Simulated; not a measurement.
# Structure: 1T-MnI₂ bilayer

1T-MnI₂ bilayer; a = 4.058 Å in the plane. This is the relaxed structure, by PBEsol+U with D3(BJ) dispersion.

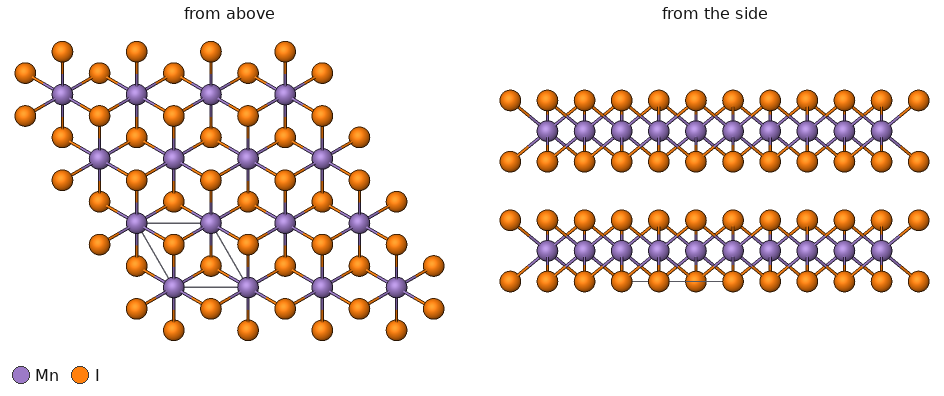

Two layers lie on one another. The gap between them, from the highest nuclei of one to the lowest of the next, measures 3.20 Å, and no bonds cross it. The closest atoms on its two sides are 3.97 Å apart. Around each Mn lie six I, at the corners of a regular octahedron, 2.88 Å away. Seen from above, the upper and lower neighbours of Mn show at different places, turned by about 60°, which tells the octahedron from a prism.

Cost of the run (cell relaxation, PBEsol+U-D3(BJ), spin-polarised, MnI2, 6 atoms, k-mesh 12×12×1, cutoff 420 eV): 10 min of wall time on 4 threads of Arm Neoverse V1, shared host.
